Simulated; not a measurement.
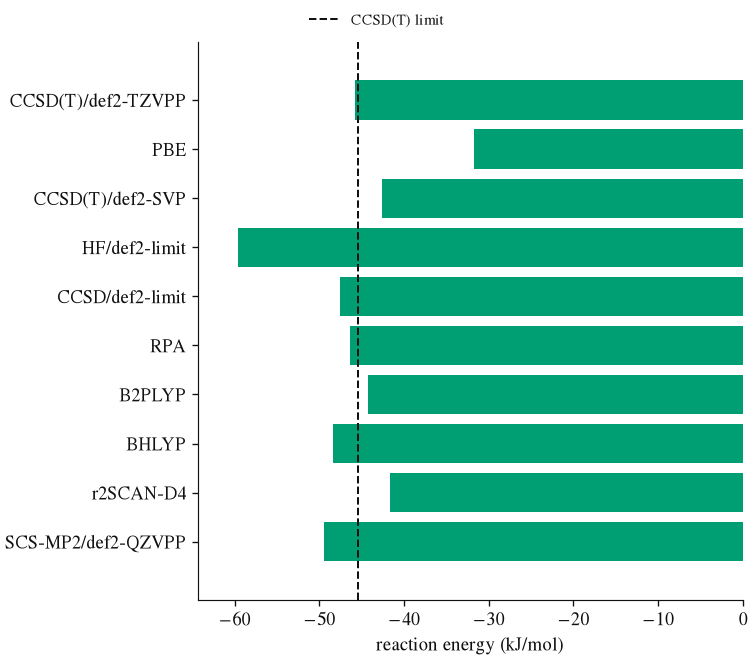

Electronic reaction energy of CH₆BClSi (BC([SiH3])Cl) + Si₂NH₆F (F[SiH2]N[SiH3]) → Si₃NH₈F (F[SiH2]N([SiH3])[SiH3]) + CH₄BCl (BCCl) (SMILES in brackets) at several levels (functionals in def2-TZVPP unless a basis is named), isolated molecules at PBE0-D4 triple-zeta geometries, minima by their frequencies, no zero-point or thermal terms. The line is frozen-core CCSD(T) at the basis limit (MP2 extrapolated from triple and quadruple zeta, plus CCSD(T) less MP2 in a smaller set). RPA and B2PLYP hold a correlation term that converges slowly with the basis, so part of the distance to the limit is basis error. No dispersion term is added to PBE, B2PLYP and BHLYP. The distance of CCSD(T)/def2-TZVPP, CCSD(T)/def2-SVP and SCS-MP2/def2-QZVPP to the limit includes basis error.

**Which level comes closest to the line (CCSD(T) limit), and which misses most?**

Closest CCSD(T)/def2-TZVPP (−45.8 kJ/mol), against −45.5 kJ/mol; farthest HF/def2-limit (−59.6 kJ/mol).

**Give the values.**

| level | kJ/mol | less CCSD(T) limit |
| --- | --- | --- |
| CCSD(T)/def2-TZVPP | −45.8 | −0.3 |
| PBE | −31.7 | 13.7 |
| CCSD(T)/def2-SVP | −42.6 | 2.8 |
| HF/def2-limit | −59.6 | −14.1 |
| CCSD/def2-limit | −47.6 | −2.1 |
| RPA | −46.4 | −0.9 |
| B2PLYP | −44.2 | 1.3 |
| BHLYP | −48.4 | −2.9 |
| r2SCAN-D4 | −41.7 | 3.8 |
| SCS-MP2/def2-QZVPP | −49.4 | −3.9 |
| CCSD(T) limit | −45.5 | 0.0 |

Note: one conformer of each flexible molecule.
